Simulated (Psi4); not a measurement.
# triplet C4H5N at 4 levels

We compute a comparison of 4 runs (U-revPBE/6-31G*, UBLYP/6-31G*, USVWN5/6-31G*, UTPSS/6-31G*) of triplet C4H5N. 

The calculation is run with Psi4 1.11.

### 1 The system as given

C4H5N has 10 atoms, charge 0, and is taken as a triplet. SMILES of the parent species: `C/C=C\C#N`. Geometry: relaxed at PBE0-D4/def2-TZVP. That shape belongs to the parent species and isn't relaxed for this state.

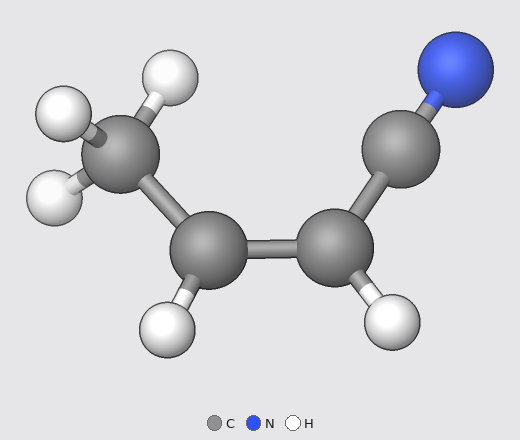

The structure, seen from a chosen angle (carbon grey, nitrogen blue, hydrogen white).

### 2 A single-point energy at U-revPBE/6-31G(d) (spherical functions) (run 1)

The input, c4h5n.xyz:

```xyz
10
C4H5N
C     -0.874350    -0.903410     0.329390
C      0.499540    -0.370780     0.490720
C      1.000340     0.703190    -0.123930
C      0.245920     1.488860    -1.037750
N     -0.355550     2.133460    -1.780250
H     -1.464900    -0.309790    -0.368830
H     -0.841030    -1.937140    -0.028320
H     -1.388710    -0.925420     1.295110
H      1.158350    -0.903380     1.171210
H      2.020400     1.024390     0.052650
```

The input, calc.py:

```python
import psi4

psi4.set_memory('2200 MB')
psi4.set_num_threads(1)
psi4.core.set_output_file('run.log', False)

with open('c4h5n.xyz') as f:
    atoms = ''.join(f.readlines()[2:])
geom = psi4.geometry('0 3\n' + atoms + 'symmetry c1')

options = {'basis': '6-31G*', 'reference': 'uks', 'puream': True, 'e_convergence': 1e-09, 'd_convergence': 1e-08, 'scf_type': 'pk', 'dft_radial_points': 99, 'dft_spherical_points': 590, 'maxiter': 100}
psi4.set_options(options)

energy_value, wavefunction = psi4.energy('revpbe', molecule=geom, return_wfn=True)
print('E =', round(energy_value, 9))
for k, v in sorted(psi4.core.scalar_variables().items()):
    print(f'{k:45s} {v:18.10f}')
```

Command:

```sh
$ python calc.py
```

run.log:

```text
[...]
  Running in c1 symmetry.
[...]
  Nuclear repulsion =  142.540530378907960
[...]
  Multiplicity = 3
[...]
  Nalpha       = 19
  Nbeta        = 17
[...]
    Number of basis functions: 80
[...]
   @UKS iter   1:  -209.58170907809148   -1.28511e-01   1.01459e-02 DIIS/ADIIS
[...]
   @UKS iter  17:  -209.95027610737009   -3.41061e-13   5.23052e-09 DIIS
[...]
   @S^2 Observed:                2.008632930E+00
[...]
    Orbital Energies [Eh]
    ---------------------
    Alpha Occupied:
       1A    -14.012705     2A     -9.957795     3A     -9.938235
       4A     -9.923391     5A     -9.909072     6A     -0.839552
       7A     -0.770343     8A     -0.663514     9A     -0.567304
      10A     -0.470462    11A     -0.434255    12A     -0.394475
      13A     -0.355950    14A     -0.345113    15A     -0.339641
      16A     -0.308153    17A     -0.297457    18A     -0.272568
      19A     -0.100221
    Alpha Virtual:
      20A     -0.001254    21A      0.063880    22A      0.082561
      23A      0.100846    24A      0.117961    25A      0.137053
[...]
  @UKS Final Energy:  -209.95027610737009
   => Energetics <=
    Nuclear Repulsion Energy =            142.5405303789079596
    One-Electron Energy =                -563.7760818224787727
    Two-Electron Energy =                 241.7047965560725800
    DFT Exchange-Correlation Energy =     -30.4195212198718892
    Empirical Dispersion Energy =           0.0000000000000000
    VV10 Nonlocal Energy =                  0.0000000000000000
    Total Energy =                       -209.9502761073700867
  UHF NO Occupations:
  HONO-2 :   17  A 1.9980428
  HONO-1 :   18  A 1.0000000
[...]
 Multipole Moments:
 ------------------------------------------------------------------------------------
     Multipole            Electronic (a.u.)      Nuclear  (a.u.)        Total (a.u.)
 ------------------------------------------------------------------------------------
 L = 1.  Multiply by 2.5417464519 to convert [e a0] to [Debye]
 Dipole X            :          1.3426718           -0.8290765            0.5135953
 Dipole Y            :          4.5758317           -5.5089214           -0.9330897
 Dipole Z            :         -2.9462976            3.8731559            0.9268583
 Magnitude           :                                                    1.4119145
[...]
```

Standard output:

```text
E = -209.950276107
CURRENT ENERGY                                   -209.9502761074
CURRENT REFERENCE ENERGY                         -209.9502761074
DD SOLVATION ENERGY                                 0.0000000000
DFT FUNCTIONAL TOTAL ENERGY                      -209.9502761074
DFT TOTAL ENERGY                                 -209.9502761074
DFT VV10 ENERGY                                     0.0000000000
DFT XC ENERGY                                     -30.4195212199
GRID ELECTRONS ALPHA                               18.9999979051
GRID ELECTRONS BETA                                16.9999979800
GRID ELECTRONS TOTAL                               35.9999958852
NUCLEAR REPULSION ENERGY                          142.5405303789
ONE-ELECTRON ENERGY                              -563.7760818225
PCM POLARIZATION ENERGY                             0.0000000000
PE ENERGY                                           0.0000000000
SCF ITERATION ENERGY                             -209.9502761074
SCF ITERATIONS                                     17.0000000000
SCF TOTAL ENERGY                                 -209.9502761074
TWO-ELECTRON ENERGY                               241.7047965561
XC GRID RADIAL POINTS                              99.0000000000
XC GRID SPHERICAL POINTS                          590.0000000000
XC GRID TOTAL POINTS                           545686.0000000000
```

Wall time 24 s (1 thread of AMD EPYC 9R45 (Zen 5), shared host); peak memory 1.4 GiB.

### 3 The energy at UBLYP/6-31G(d) (spherical functions) (run 2)

The input, c4h5n.json:

```json
{
  "schema_name": "qcschema_input",
  "schema_version": 1,
  "molecule": {
    "schema_name": "qcschema_molecule",
    "schema_version": 2,
    "symbols": ["C", "C", "C", "C", "N", "H", "H", "H", "H", "H"],
    "geometry": [-1.65228204, -1.70719748, 0.62245689, 0.94399379, -0.70067265, 0.9273264, 1.89036863, 1.32883651, -0.23419376, 0.46472145, 2.81353764, -1.96106329, -0.67189212, 4.0316551, -3.36418493, -2.7682598, -0.58541826, -0.69698769, -1.58931636, -3.66066407, -0.05351704, -2.62428157, -1.74879035, 2.4474032, 2.18896426, -1.70714079, 2.21326613, 3.81800266, 1.93581654, 0.09949408],
    "molecular_charge": 0,
    "molecular_multiplicity": 3,
    "fix_symmetry": "c1",
    "fix_com": true,
    "fix_orientation": true
  },
  "driver": "energy",
  "model": {
    "method": "blyp",
    "basis": "6-31G*"
  },
  "keywords": {
    "reference": "uks",
    "puream": true,
    "e_convergence": 1e-09,
    "d_convergence": 1e-08,
    "scf_type": "pk",
    "dft_radial_points": 99,
    "dft_spherical_points": 590,
    "maxiter": 100
  }
}
```

Command:

```sh
$ psi4 --qcschema c4h5n.json -n 1 --memory 2200MB
```

stdout:

```text
[...]
  Running in c1 symmetry.
[...]
  Nuclear repulsion =  142.540530482370741
[...]
  Multiplicity = 3
[...]
  Nalpha       = 19
  Nbeta        = 17
[...]
    Number of basis functions: 80
[...]
   @UKS iter   1:  -209.48082727527213   -7.76046e-02   1.10157e-02 ADIIS/DIIS
[...]
   @UKS iter  17:  -209.91523833741078   -8.81073e-13   3.25875e-09 DIIS
[...]
   @S^2 Observed:                2.007191600E+00
[...]
    Orbital Energies [Eh]
    ---------------------
    Alpha Occupied:
       1A    -14.027763     2A     -9.971288     3A     -9.956230
       4A     -9.935501     5A     -9.924621     6A     -0.830831
       7A     -0.757881     8A     -0.653859     9A     -0.558780
      10A     -0.463459    11A     -0.427648    12A     -0.387781
      13A     -0.351060    14A     -0.338473    15A     -0.334960
      16A     -0.304472    17A     -0.292087    18A     -0.264247
      19A     -0.091957
    Alpha Virtual:
      20A      0.002031    21A      0.067211    22A      0.081220
      23A      0.097418    24A      0.116137    25A      0.135841
[...]
  @UKS Final Energy:  -209.91523833741078
   => Energetics <=
    Nuclear Repulsion Energy =            142.5405304823707411
    One-Electron Energy =                -563.8384281382652716
    Two-Electron Energy =                 241.7761897804685987
    DFT Exchange-Correlation Energy =     -30.3935304619848630
    Empirical Dispersion Energy =           0.0000000000000000
    VV10 Nonlocal Energy =                  0.0000000000000000
    Total Energy =                       -209.9152383374107842
  UHF NO Occupations:
  HONO-2 :   17  A 1.9983467
  HONO-1 :   18  A 1.0000000
[...]
 Multipole Moments:
 ------------------------------------------------------------------------------------
     Multipole            Electronic (a.u.)      Nuclear  (a.u.)        Total (a.u.)
 ------------------------------------------------------------------------------------
 L = 1.  Multiply by 2.5417464519 to convert [e a0] to [Debye]
 Dipole X            :         -3.6943805            4.2026753            0.5082948
 Dipole Y            :        -33.7840973           32.8624129           -0.9216845
 Dipole Z            :         24.3284115          -23.4124784            0.9159331
 Magnitude           :                                                    1.3952775
[...]
```

The result, in JSON:

```text
{
 "driver": "energy",
 "model": {
  "method": "blyp",
  "basis": "6-31G*"
 },
 "success": true,
 "return_result": -209.91523833741078,
 "properties": {
  "calcinfo_nbasis": 80,
  "calcinfo_nmo": 80,
  "calcinfo_nalpha": 19,
  "calcinfo_nbeta": 17,
  "calcinfo_natom": 10,
  "nuclear_repulsion_energy": 142.54053048237074,
  "return_energy": -209.91523833741078,
  "scf_one_electron_energy": -563.8384281382653,
  "scf_two_electron_energy": 241.7761897804686,
  "scf_xc_energy": -30.393530461984863,
  "scf_dipole_moment": [0.5082948055852707, -0.9216844550735814, 0.91593312788277],
  "scf_total_energy": -209.91523833741078,
  "scf_iterations": 17
 }
}
```

Wall time 22 s (1 thread of AMD EPYC 9R45 (Zen 5), shared host); peak memory 1.4 GiB.

Run 3 isn't shown in full; the table further down has it.

### 4 Energy and gradient at UTPSS/6-31G(d) (spherical functions) (run 4)

The input, c4h5n.inp:

```
memory 2.2 GB

molecule geom {
  0 3
  C
  C 1 r2
  C 2 r3 1 a3
  C 3 r4 2 a4 1 d4
  N 4 r5 2 a5 3 d5
  H 1 r6 2 a6 3 d6
  H 1 r7 6 a7 2 d7
  H 1 r8 6 a8 7 d8
  H 2 r9 3 a9 4 d9
  H 3 r10 2 a10 9 d10

  r2 = 1.482328
  r3 = 1.334918
  a3 = 125.92165
  r4 = 1.421792
  a4 = 122.78213
  d4 = 0.00115
  r5 = 1.152641
  a5 = 153.01274
  d5 = 179.9997
  r6 = 1.09025
  a6 = 112.09218
  d6 = -0.03237
  r7 = 1.094379
  a7 = 108.75179
  d7 = -122.20939
  r8 = 1.094379
  a8 = 108.75359
  d8 = -115.57662
  r9 = 1.086628
  a9 = 117.07926
  d9 = 179.9989
  r10 = 1.083915
  a10 = 121.09438
  d10 = -0.00034
  symmetry c1
  no_reorient
  no_com
}

set basis 6-31G*
set reference uks
set puream true
set e_convergence 1e-09
set d_convergence 1e-08
set scf_type pk
set dft_radial_points 99
set dft_spherical_points 590
set maxiter 100

energy_value, wavefunction = gradient('tpss', return_wfn=True)
oeprop(wavefunction, 'QUADRUPOLE', 'DIPOLE', 'WIBERG_LOWDIN_INDICES')
```

Command:

```sh
$ psi4 c4h5n.inp c4h5n.out -n 1
```

c4h5n.out:

```text
[...]
  Running in c1 symmetry.
[...]
  Nuclear repulsion =  142.540547275758456
[...]
  Multiplicity = 3
[...]
  Nalpha       = 19
  Nbeta        = 17
[...]
    Number of basis functions: 80
[...]
   @UKS iter   1:  -209.69773508063281   -1.86998e-01   9.88414e-03 DIIS/ADIIS
[...]
   @UKS iter  17:  -210.04709608312209   -5.68434e-13   8.76702e-09 DIIS
[...]
   @S^2 Observed:                2.011791169E+00
[...]
    Orbital Energies [Eh]
    ---------------------
    Alpha Occupied:
       1A    -14.122290     2A    -10.052468     3A    -10.030622
       4A    -10.016103     5A    -10.004326     6A     -0.856026
       7A     -0.786090     8A     -0.677965     9A     -0.579175
      10A     -0.480100    11A     -0.442008    12A     -0.404125
      13A     -0.362802    14A     -0.352695    15A     -0.347923
      16A     -0.316673    17A     -0.301984    18A     -0.280213
      19A     -0.105859
    Alpha Virtual:
      20A      0.001315    21A      0.065827    22A      0.089348
      23A      0.108795    24A      0.124077    25A      0.146166
[...]
  @UKS Final Energy:  -210.04709608312209
   => Energetics <=
    Nuclear Repulsion Energy =            142.5405472757584562
    One-Electron Energy =                -563.7758668851334960
    Two-Electron Energy =                 241.7238097061230917
    DFT Exchange-Correlation Energy =     -30.5355861798701333
    Empirical Dispersion Energy =           0.0000000000000000
    VV10 Nonlocal Energy =                  0.0000000000000000
    Total Energy =                       -210.0470960831220850
  UHF NO Occupations:
  HONO-2 :   17  A 1.9971767
  HONO-1 :   18  A 1.0000000
[...]
  -Total Gradient:
     Atom            X                  Y                   Z
    ------   -----------------  -----------------  -----------------
       1       -0.000006768403     0.001868552189    -0.004802109658
       2       -0.000009756507    -0.138458063208     0.086489992546
       3        0.000001871532     0.167916838992    -0.073534126479
       4        0.000002999560    -0.127505107701    -0.056768896521
       5       -0.000001827043     0.099869049022     0.038860929622
       6       -0.000000494817     0.003606268431     0.002646374124
       7        0.004736100945    -0.003096676967     0.005253083884
       8       -0.004723408816    -0.003100974668     0.005243832263
       9        0.000001625576    -0.003303052461     0.000532852452
      10       -0.000000335539     0.002212112038    -0.003945717036
[...]
```

It took 77 s on 1 thread of AMD EPYC 9R45 (Zen 5), shared host; peak memory 1.2 GiB.

### 5 Overview of the runs

```csv
run,level,task,energy (Eh),dipole moment (D),HOMO energy (eV),⟨S²⟩,wall time
1,U-revPBE/6-31G* (spherical functions),energy,-209.950276,3.59,-2.73,2.009,24 s
2,UBLYP/6-31G* (spherical functions),energy,-209.915238,3.55,-2.50,2.007,22 s
3,USVWN5/6-31G* (spherical functions),energy,-208.088816,3.69,-2.70,2.004,17 s
4,UTPSS/6-31G* (spherical functions),gradient,-210.047096,3.63,-2.88,2.012,77 s
```

### 6 Summary of results

```
                                 quantity          value
                      run 4: total energy  -210.04710 Eh
                     run 4: dipole moment         3.63 D
run 4: HOMO energy (highest over α and β)       -2.88 eV
                              run 4: ⟨S²⟩          2.012
          run 4: largest force on an atom     9.426 eV/Å
```

In words: The dipole moment (its size) runs from 3.55 D (UBLYP/6-31G*) to 3.69 D (USVWN5/6-31G*). Totals of different functionals can't be ranked against each other. All runs together took 2.3 min, the longest 77 s.
